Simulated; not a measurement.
Run report: CH$_{5}$FS$_{2}$Si, molecular dynamics (part 2 of 2)

CH$_{5}$FS$_{2}$Si; RKS BLYP-d3bj/def2-SVP. The geometry comes from this level: PBE0-D4/def2-TZVP.

Geometry of the input (Å):
```
C  -0.8290  -0.4963  1.0574
Si 0.5350  -0.7428  -0.1632
F  1.8866  -0.1577  0.4642
S  0.1719  0.1956  -2.0468
S  -0.2016  2.1169  -1.3816
H  -0.5598  -0.9476  2.0157
H  -1.0197  0.5669  1.2141
H  -1.7464  -0.9661  0.6958
H  0.7729  -2.1661  -0.5087
H  1.0733  2.5459  -1.3437
```

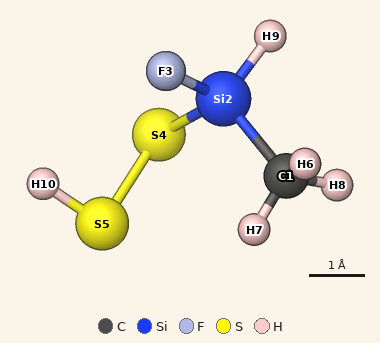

Fig. 1: The geometry at step 26 of the log (ball-and-stick view, seen at a tilt; atoms are numbered from 1 in the order of the input).

Trajectory as extended XYZ, continued
```
10
Properties=species:S:1:pos:R:3:forces:R:3 step=3 time_fs=3.0 energy=-33373.21656 temperature=262.1
C    -0.8266   -0.5031    1.0545   -0.1537   1.2910   0.3970
Si    0.5217   -0.7473   -0.1510    0.3750  -0.8477  -0.9218
F     1.8962   -0.1418    0.4648    0.6567   0.2173   0.3331
S     0.1680    0.1947   -2.0565    0.0370  -0.8430  -0.5736
S    -0.1958    2.1158   -1.3759    0.4132   1.3217   0.2524
H    -0.5456   -0.9635    2.0153    0.0073   0.1452   0.3099
H    -1.0362    0.6259    1.1564    0.0699  -1.3469   0.0368
H    -1.6863   -1.0490    0.6677   -0.7286  -0.0608  -0.1318
H     0.7614   -2.1896   -0.5750   -0.0641   0.3104   0.2549
H     1.1263    2.5786   -1.3819   -0.6128  -0.1871   0.0431
10
Properties=species:S:1:pos:R:3:forces:R:3 step=5 time_fs=5.0 energy=-33373.18473 temperature=231.2
C    -0.8253   -0.5030    1.0539   -0.8427   0.0075   0.4698
Si    0.5132   -0.7517   -0.1444    1.0946  -0.6985  -1.1865
F     1.9045   -0.1305    0.4661    0.1662  -0.0431   0.1238
S     0.1655    0.1928   -2.0639    0.0227  -0.7919  -0.3546
S    -0.1916    2.1171   -1.3717    0.6459   1.3365   0.1819
H    -0.5348   -0.9697    2.0320   -0.1927   0.4645  -0.2084
H    -1.0448    0.6114    1.1197   -0.0648  -1.0190   0.1764
H    -1.6811   -1.1085    0.6420    0.0784   0.5908   0.3269
H     0.7511   -2.1939   -0.6089   -0.0699   0.4419   0.4004
H     1.1393    2.5938   -1.4054   -0.8376  -0.2886   0.0705
10
Properties=species:S:1:pos:R:3:forces:R:3 step=8 time_fs=8.0 energy=-33373.16192 temperature=209.4
C    -0.8285   -0.5048    1.0557   -0.7303  -2.2681   0.1916
Si    0.5035   -0.7599   -0.1374    1.8122   0.0116  -1.2631
F     1.9172   -0.1140    0.4684   -0.4771  -0.3878  -0.1353
S     0.1618    0.1882   -2.0757    0.0202  -0.6735  -0.0540
S    -0.1840    2.1219   -1.3649   -0.0929   0.9505   0.1303
H    -0.5329   -0.9459    2.0416   -0.2221   0.4236  -0.1847
H    -1.0670    0.5379    1.0790   -0.5380   1.1286   0.3270
H    -1.6651   -1.1531    0.6289    0.3124   0.7854   0.5285
H     0.7314   -2.1711   -0.6308    0.0176   0.1152   0.4048
H     1.1048    2.5975   -1.4357   -0.1021  -0.0855   0.0549
10
Properties=species:S:1:pos:R:3:forces:R:3 step=11 time_fs=11.0 energy=-33373.16545 temperature=211.8
C    -0.8367   -0.5198    1.0588   -0.1272   0.1109  -0.0272
Si    0.4993   -0.7680   -0.1343    2.0661   1.0309  -0.9951
F     1.9279   -0.0991    0.4702   -0.9325  -0.6399  -0.3109
S     0.1582    0.1818   -2.0877    0.0125  -0.5024   0.2065
S    -0.1767    2.1291   -1.3578   -1.1535   0.3660   0.1321
H    -0.5479   -0.8888    2.0417    0.0376  -0.0481   0.6368
H    -1.1289    0.5366    1.0644   -0.1622   0.2637   0.2130
H    -1.6324   -1.1393    0.6560   -0.8753  -0.3033  -0.0265
H     0.7136   -2.1409   -0.6194    0.1643  -0.5386   0.2081
H     1.0648    2.5953   -1.4618    0.9703   0.2608  -0.0366
10
Properties=species:S:1:pos:R:3:forces:R:3 step=13 time_fs=13.0 energy=-33373.16351 temperature=211.6
C    -0.8430   -0.5311    1.0610   -0.2369   1.6702   0.2415
Si    0.5000   -0.7718   -0.1340    2.0351   1.3489  -0.8228
F     1.9327   -0.0908    0.4706   -1.1167  -0.7407  -0.3793
S     0.1558    0.1767   -2.0954   -0.0058  -0.3768   0.3557
S    -0.1733    2.1347   -1.3529   -0.8172   0.3037   0.0465
H    -0.5581   -0.8499    2.0661    0.0240  -0.1157   0.4779
H    -1.1812    0.5576    1.0656    0.3298  -0.9091   0.1033
H    -1.6437   -1.1367    0.6770   -1.0928  -0.6436  -0.1389
H     0.7087   -2.1424   -0.6005    0.2140  -0.6835   0.1357
H     1.0773    2.6039   -1.4804    0.6665   0.1467  -0.0195
10
Properties=species:S:1:pos:R:3:forces:R:3 step=16 time_fs=16.0 energy=-33373.22387 temperature=267.8
C    -0.8549   -0.5391    1.0659   -1.2727   0.4593   0.6105
Si    0.5063   -0.7743   -0.1357    1.7448   0.8866  -0.6902
F     1.9357   -0.0811    0.4698   -1.2062  -0.7786  -0.4101
S     0.1522    0.1683   -2.1061   -0.0363  -0.2019   0.5364
S    -0.1698    2.1437   -1.3455    0.4464   0.4427  -0.1907
H    -0.5739   -0.7986    2.1257   -0.1684  -0.0479  -0.5799
H    -1.2352    0.5267    1.0737    0.3941  -0.5832  -0.0397
H    -1.7222   -1.1690    0.7052    0.4651   0.2104   0.4161
H     0.7163   -2.1886   -0.5614    0.1616  -0.1256   0.2221
H     1.1318    2.6230   -1.5081   -0.5285  -0.2619   0.1255
10
Properties=species:S:1:pos:R:3:forces:R:3 step=18 time_fs=18.0 energy=-33373.20511 temperature=251.4
C    -0.8673   -0.5419    1.0714   -1.0991  -0.9627   0.5054
Si    0.5135   -0.7743   -0.1380    1.3664   0.3849  -0.5317
F     1.9347   -0.0767    0.4683   -1.1437  -0.7300  -0.3851
S     0.1497    0.1624   -2.1125   -0.0426  -0.1001   0.6216
S    -0.1669    2.1504   -1.3408    0.7692   0.3555  -0.2874
H    -0.5911   -0.7671    2.1446   -0.1031  -0.1430  -0.7015
H    -1.2526    0.4759    1.0780   -0.0302   0.7394  -0.1195
H    -1.7629   -1.1866    0.7400    0.9957   0.4408   0.4625
H     0.7294   -2.2291   -0.5254    0.1012   0.3605   0.2608
H     1.1502    2.6258   -1.5215   -0.8138  -0.3453   0.1749
10
Properties=species:S:1:pos:R:3:forces:R:3 step=21 time_fs=21.0 energy=-33373.25672 temperature=298.7
C    -0.8917   -0.5516    1.0822   -0.0081  -0.2315  -0.2290
Si    0.5276   -0.7734   -0.1427    0.5570  -0.0094  -0.1237
F     1.9289   -0.0727    0.4645   -0.8835  -0.5533  -0.2822
S     0.1459    0.1533   -2.1206   -0.0258   0.0357   0.6992
S    -0.1612    2.1611   -1.3344    0.1209  -0.1134  -0.2509
H    -0.6209   -0.7322    2.1315    0.2900  -0.3293   0.2380
H    -1.2832    0.4585    1.0750   -0.1075   0.9384  -0.1950
H    -1.7598   -1.1874    0.8207    0.1241  -0.2673  -0.0773
H     0.7560   -2.2615   -0.4537    0.0656   0.6308   0.1410
H     1.1249    2.6072   -1.5298   -0.1326  -0.1007   0.0799
10
Properties=species:S:1:pos:R:3:forces:R:3 step=24 time_fs=24.0 energy=-33373.20725 temperature=254.0
C    -0.9162   -0.5620    1.0917    0.7038   2.0156  -0.4504
Si    0.5434   -0.7725   -0.1478   -0.4092   0.1168   0.2956
F     1.9191   -0.0711    0.4595   -0.4530  -0.2596  -0.1059
S     0.1420    0.1443   -2.1269   -0.0078   0.1630   0.7365
S    -0.1552    2.1714   -1.3286   -0.9530  -0.6714  -0.1240
H    -0.6274   -0.7231    2.1336    0.4198  -0.1749   0.4422
H    -1.3185    0.5074    1.0567    0.4089  -0.8492  -0.0831
H    -1.7483   -1.2117    0.8952   -0.7940  -0.8314  -0.4953
H     0.7889   -2.2440   -0.3708    0.1141   0.2244  -0.1144
H     1.0921    2.5810   -1.5320    0.9705   0.2666  -0.1012
10
Properties=species:S:1:pos:R:3:forces:R:3 step=26 time_fs=26.0 energy=-33373.20719 temperature=251.4
C    -0.9301   -0.5619    1.0963    0.3419   1.0963  -0.1514
Si    0.5534   -0.7717   -0.1507   -1.0502   0.3308   0.4782
F     1.9113   -0.0709    0.4558   -0.0936  -0.0115   0.0431
S     0.1394    0.1385   -2.1299   -0.0113   0.2356   0.7438
S    -0.1524    2.1774   -1.3250   -0.6313  -0.6986  -0.2052
H    -0.6123   -0.7265    2.1558    0.1651   0.0429  -0.2918
H    -1.3258    0.5104    1.0397    0.3075  -0.9735   0.0226
H    -1.7728   -1.2639    0.9234    0.1316   0.0318  -0.3168
H     0.8160   -2.2192   -0.3195    0.1633  -0.2418  -0.2723
H     1.1092    2.5739   -1.5370    0.6772   0.1880  -0.0501
10
Properties=species:S:1:pos:R:3:forces:R:3 step=29 time_fs=29.0 energy=-33373.10913 temperature=158.9
C    -0.9486   -0.5574    1.1023    0.7297  -1.5006  -0.0665
Si    0.5654   -0.7696   -0.1539   -1.8121   0.2205   0.5413
F     1.8994   -0.0703    0.4505    0.4620   0.3798   0.2838
S     0.1355    0.1304   -2.1329   -0.0283   0.3287   0.7317
S    -0.1492    2.1849   -1.3201    0.6539  -0.5014  -0.4642
H    -0.5806   -0.7272    2.1634   -0.1207   0.2049  -0.7136
H    -1.3211    0.4593    1.0161   -0.4183   0.5768   0.0374
H    -1.7915   -1.3307    0.9448    0.9654   0.9308  -0.1364
H     0.8682   -2.2021   -0.2631    0.1335  -0.4999  -0.3874
H     1.1706    2.5733   -1.5459   -0.5651  -0.1396   0.1740
10
Properties=species:S:1:pos:R:3:forces:R:3 step=32 time_fs=32.0 energy=-33373.09290 temperature=140.7
C    -0.9617   -0.5616    1.1073    1.6724  -0.5772  -0.9948
Si    0.5720   -0.7670   -0.1555   -2.1241  -0.5138   0.4302
F     1.8897   -0.0681    0.4466    0.8689   0.6797   0.4796
S     0.1315    0.1232   -2.1338   -0.0296   0.4132   0.7000
S    -0.1445    2.1910   -1.3164    0.8739  -0.5680  -0.5261
H    -0.5558   -0.7119    2.1196    0.0898   0.1130   0.2841
H    -1.3473    0.4467    0.9956   -0.4121   0.5794   0.0712
H    -1.7395   -1.3295    0.9524   -0.0793   0.0165  -0.2732
H     0.9306   -2.2224   -0.2392   -0.0913   0.0282  -0.3793
H     1.1910    2.5628   -1.5411   -0.7686  -0.1709   0.2083
10
Properties=species:S:1:pos:R:3:forces:R:3 step=34 time_fs=34.0 energy=-33373.05749 temperature=108.9
C    -0.9641   -0.5675    1.1072    1.9702   1.5049  -1.4757
Si    0.5728   -0.7660   -0.1558   -2.0813  -0.8797   0.3325
F     1.8853   -0.0650    0.4451    0.9754   0.7737   0.5433
S     0.1288    0.1190   -2.1334   -0.0203   0.4653   0.6744
S    -0.1401    2.1942   -1.3148    0.2338  -0.7805  -0.4262
H    -0.5367   -0.6956    2.0969    0.1891   0.0410   0.7830
H    -1.3854    0.4684    0.9851    0.1204  -0.5840   0.1898
H    -1.7015   -1.3217    0.9454   -0.9931  -0.9218  -0.3755
H     0.9691   -2.2381   -0.2415   -0.2592   0.3867  -0.3401
H     1.1689    2.5478   -1.5282   -0.1350  -0.0056   0.0947
10
Properties=species:S:1:pos:R:3:forces:R:3 step=37 time_fs=37.0 energy=-33373.08996 temperature=138.9
C    -0.9565   -0.5680    1.0986    1.0829   0.6174  -0.9182
Si    0.5688   -0.7668   -0.1553   -1.7285  -0.7971   0.2266
F     1.8823   -0.0574    0.4449    0.8539   0.7263   0.5060
S     0.1247    0.1138   -2.1312   -0.0154   0.5377   0.6383
S    -0.1333    2.1971   -1.3132   -0.9121  -1.0982  -0.2571
H    -0.4996   -0.6682    2.1103   -0.3255   0.0052  -0.0647
H    -1.4315    0.4567    0.9826    0.3708  -0.8002   0.1424
H    -1.7050   -1.3659    0.9120    0.0720   0.0756   0.0703
H     1.0072   -2.2330   -0.2687   -0.3903   0.4704  -0.2570
H     1.1377    2.5277   -1.5038    0.9922   0.2628  -0.0867
10
Properties=species:S:1:pos:R:3:forces:R:3 step=39 time_fs=39.0 energy=-33373.12159 temperature=170.1
C    -0.9465   -0.5652    1.0888    0.7702  -1.0924  -0.3952
Si    0.5630   -0.7687   -0.1547   -1.3750  -0.3192   0.1943
F     1.8825   -0.0504    0.4461    0.6130   0.5813   0.4065
S     0.1219    0.1111   -2.1288   -0.0286   0.5776   0.6186
S    -0.1299    2.1975   -1.3125   -0.5857  -1.0169  -0.3169
H    -0.4867   -0.6496    2.1226   -0.5647  -0.0608  -0.5839
H    -1.4458    0.4114    0.9881    0.0236   0.1458  -0.0412
H    -1.7129   -1.4005    0.8898    0.8473   0.8266   0.3536
H     1.0146   -2.2075   -0.2996   -0.3579   0.1899  -0.2050
H     1.1568    2.5250   -1.4906    0.6577   0.1680  -0.0308
10
Properties=species:S:1:pos:R:3:forces:R:3 step=42 time_fs=42.0 energy=-33373.19582 temperature=240.7
C    -0.9268   -0.5679    1.0718    0.7581  -1.2466  -0.3215
Si    0.5510   -0.7720   -0.1531   -0.7153   0.6886   0.1540
F     1.8850   -0.0380    0.4493    0.1244   0.2478   0.1974
S     0.1177    0.1083   -2.1238   -0.0603   0.6316   0.5910
S    -0.1258    2.1958   -1.3123    0.6666  -0.6945  -0.4859
H    -0.5051   -0.6273    2.1030   -0.2340  -0.1866  -0.1239
H    -1.4698    0.3635    0.9913   -0.2058   0.8507  -0.2542
H    -1.6671   -1.3974    0.8812    0.4510   0.3026   0.2651
H     1.0017   -2.1614   -0.3603   -0.1804  -0.4481  -0.1535
H     1.2196    2.5299   -1.4712   -0.6044  -0.1454   0.1315
10
Properties=species:S:1:pos:R:3:forces:R:3 step=45 time_fs=45.0 energy=-33373.19156 temperature=239.2
C    -0.9017   -0.5776    1.0524    0.2872   1.4232  -0.4031
Si    0.5369   -0.7733   -0.1512    0.2379   1.0757  -0.0543
F     1.8880   -0.0244    0.4535   -0.3631  -0.1291  -0.0267
S     0.1133    0.1073   -2.1172   -0.0741   0.6744   0.5521
S    -0.1201    2.1923   -1.3134    0.8035  -0.5900  -0.4792
H    -0.5419   -0.6200    2.0765    0.3031  -0.1644   0.7283
H    -1.5028    0.3736    0.9742    0.6043  -0.3766  -0.2418
H    -1.5910   -1.3769    0.8927   -0.9185  -1.1986  -0.1663
H     0.9724   -2.1500   -0.4338   -0.1108  -0.5110  -0.0342
H     1.2384    2.5241   -1.4417   -0.7696  -0.2035   0.1251
10
Properties=species:S:1:pos:R:3:forces:R:3 step=47 time_fs=47.0 energy=-33373.23361 temperature=276.6
C    -0.8838   -0.5800    1.0379   -0.6280   0.9887   0.3284
Si    0.5277   -0.7725   -0.1499    0.9855   0.7928  -0.3557
F     1.8893   -0.0155    0.4562   -0.6180  -0.3505  -0.1591
S     0.1103    0.1077   -2.1119   -0.0666   0.6870   0.5089
S    -0.1151    2.1890   -1.3149    0.1091  -0.6669  -0.3921
H    -0.5553   -0.6232    2.0877    0.2567  -0.0691   0.2452
H    -1.5014    0.3706    0.9511    0.7090  -0.6075  -0.2156
H    -1.5740   -1.4093    0.8953   -0.4774  -0.5839  -0.1459
H     0.9473   -2.1667   -0.4851   -0.1631  -0.1180   0.1356
H     1.2149    2.5108   -1.4159   -0.1071  -0.0726   0.0503
10
Properties=species:S:1:pos:R:3:forces:R:3 step=50 time_fs=50.0 energy=-33373.16081 temperature=209.2
C    -0.8614   -0.5798    1.0193   -1.3839  -1.5409   1.6300
Si    0.5167   -0.7693   -0.1491    1.8823   0.2340  -0.8355
F     1.8887   -0.0037    0.4597   -0.8473  -0.5883  -0.3034
S     0.1056    0.1097   -2.1030   -0.0489   0.6771   0.4070
S    -0.1077    2.1825   -1.3179   -1.0478  -0.7763  -0.2904
H    -0.5593   -0.6318    2.1116    0.0567   0.0766  -0.7303
H    -1.4555    0.3315    0.9009   -0.0874   0.3767  -0.2170
H    -1.5702   -1.4830    0.8905    0.6422   0.9763  -0.0161
H     0.8977   -2.1952   -0.5501   -0.1695   0.4155   0.3732
H     1.1836    2.4880   -1.3744    1.0038   0.1493  -0.0175
```

Cost: the run behind this (10 atoms in its input) needed 47 s (wall time) on 4 threads of AMD EPYC 7B13. Command: `dft run in.yaml --threads 4 --pin off --events-out ev --progress --plain --max-ram 10444MiB`. The host was shared, so the time is rough. The program was a development build.
